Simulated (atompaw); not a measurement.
**Pm: pseudopotential generation**

System: promethium (Pm, Z = 61), core [Xe], reference valence 4f5 5d0 6s0.5 6p0 (an ion of charge +1.5), valence charge 7.
Method: PAW (atompaw) potential, PBEsol, non-relativistic, made with atompaw 4.2.0.5.

**Input**
```
Pm 61
GGA-PBESOL loggrid 2001 logderivrange -3 5 201
6 6 5 4 0 0
6 0 0.5
6 1 0
5 2 0
4 3 5
0 0 0
c
c
c
c
c
v
c
c
c
c
v
c
c
v
v
3
3.00 2.85 2.60 2.75
y
0.1
n
y
1.4
n
y
0.1
n
y
0.75
n
custom polynom2 7 10 vanderbiltortho besselshape
4 0 troulliermartins
2.85
2.85
3.00
3.00
3.00
3.00
1.10
1.10
```

The lines that ask for output files, and the closing END, are left off the end of the input.

Hardware: 1 CPU thread, shared host.

Run as:
```bash
atompaw < Pm.input > Pm.log
```

**Log**
```
 Completed calculations for Pm (AE)

 Exchange-correlation type: GGA, Perdew-Burke-Ernzerhof modified (PBEsol)

 Radial integration grid is logarithmic
 r0 =   1.1058793E-04 h =   6.7458638E-03   n =      2001 rmax =   8.0000000E+01

 Non-relativistic calculation

 AEatom converged in  46 iterations
   nz     =  61.00
   delta  =       8.345228612839E-17

 All Electron Orbital energies:
  n  l      occupancy      energy
  1  0      2.0000000E+00 -3.1282351E+03
  2  0      2.0000000E+00 -4.9280745E+02
  3  0      2.0000000E+00 -1.0758675E+02
  4  0      2.0000000E+00 -2.1556493E+01
  5  0      2.0000000E+00 -3.4165414E+00
  6  0      5.0000000E-01 -7.5120521E-01
  2  1      6.0000000E+00 -4.6763085E+02
  3  1      6.0000000E+00 -9.6530215E+01
  4  1      6.0000000E+00 -1.7335040E+01
  5  1      6.0000000E+00 -2.3033089E+00
  6  1      0.0000000E+00 -5.4049748E-01
  3  2      1.0000000E+01 -7.5917194E+01
  4  2      1.0000000E+01 -9.8698418E+00
  5  2      0.0000000E+00 -7.9092212E-01
  4  3      5.0000000E+00 -1.0630062E+00

 Total energy
   Total                    :   -19308.13215340230454

 ---
 Completed calculations for Pm (SC)

 Exchange-correlation type: GGA, Perdew-Burke-Ernzerhof modified (PBEsol)

 Radial integration grid is logarithmic
 r0 =   1.1058793E-04 h =   6.7458638E-03   n =      2001 rmax =   8.0000000E+01

 Non-relativistic calculation

 SCatom converged in   1 iterations
   nz     =  61.00
   delta  =       2.512125229467E-17

 Valence Electron Orbital energies:
  n  l      occupancy      energy
   6  0      5.0000000E-01 -7.5120521E-01
   6  1      0.0000000E+00 -5.4049748E-01
   5  2      0.0000000E+00 -7.9092212E-01
   4  3      5.0000000E+00 -1.0630062E+00

 Total energy
   Total                    :   -19308.13215340003080
   Valence                  :     -449.03354896762301

 PAW parameters:
       lmax =            3
         rc =    3.0147036244253580
        irc =         1515
   rc_shape =    2.8563157082897108
    rc_vloc =    2.6164875860623056
    rc_core =    2.7615771102315416
   Vloc: Norm-conserving Troullier-Martins with l= 4;e=   0.0000E+00
   Projector type: improved polynomial pseudization + Vanderbilt ortho.
   Bessel compensation charge shape zeroed at   2.8563E+00

 Number of basis functions     8
 No.   n  nodes  l      Energy         Cp coeff         Occ
  1    6    5    0   -0.7512052E+00  0.1144123E+03  0.5000000E+00
  2  999    6    0    0.1000000E+00  0.1069826E+02  0.0000000E+00
  3    6    4    1   -0.5404975E+00  0.6047240E+02  0.0000000E+00
  4  999    5    1    0.1400000E+01  0.1063956E+01  0.0000000E+00
  5    5    2    2   -0.7909221E+00 -0.5258027E+01  0.0000000E+00
  6  999    3    2    0.1000000E+00 -0.1578294E+00  0.0000000E+00
  7    4    0    3   -0.1063006E+01  0.1921779E+02  0.5000000E+01
  8  999    1    3    0.7500000E+00  0.9646784E+02  0.0000000E+00

 Eigenvalues of overlap operator (in the basis of projectors):
    1       -3.16268422E+02
    2        3.03741972E-01
    3        4.47542111E-01
    4        5.31655097E-01
    5        1.65786473E+02
    6        6.57418666E+02
    7        2.09726740E+03
    8        2.11378300E+03

The overlap operator has at least one negative eigenvalue!
It might be not positive definite...
Program is stopping.
This probably means that your projectors are too similar
or that your PAW basis is incomplete.
Advice: try to change your input parameters (f.i. : reference energies).
```

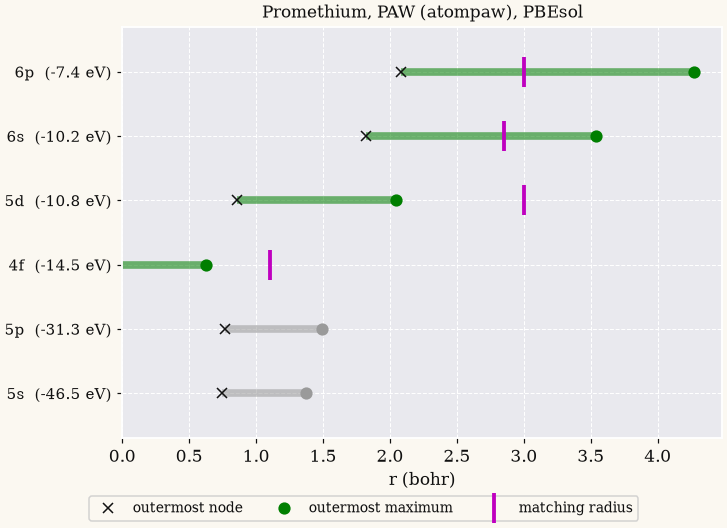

Outer shells of the all-electron reference atom: each bar runs from the outermost node (or the nucleus) to the outermost maximum of u(r); the tick is the radius chosen for the pseudo-wave. Shells without a tick have no pseudo-wave of their own. Levels, nodes and maxima are from ld1.x, non-relativistic.

- Radii against the shells: 4f: 1.10 bohr, outside the maximum; 5d: 3.00 bohr, outside the maximum; 6s: 2.85 bohr, between node and maximum; 6p: 3.00 bohr, between node and maximum.

**Outcome**

- outcome: ended with an error
- wall time: 1.4 s

**What went wrong**

The generator stopped with the message “atompaw: The overlap operator has at least one negative eigenvalue!”. In words: the overlap operator built from these waves and projectors is not positive definite.
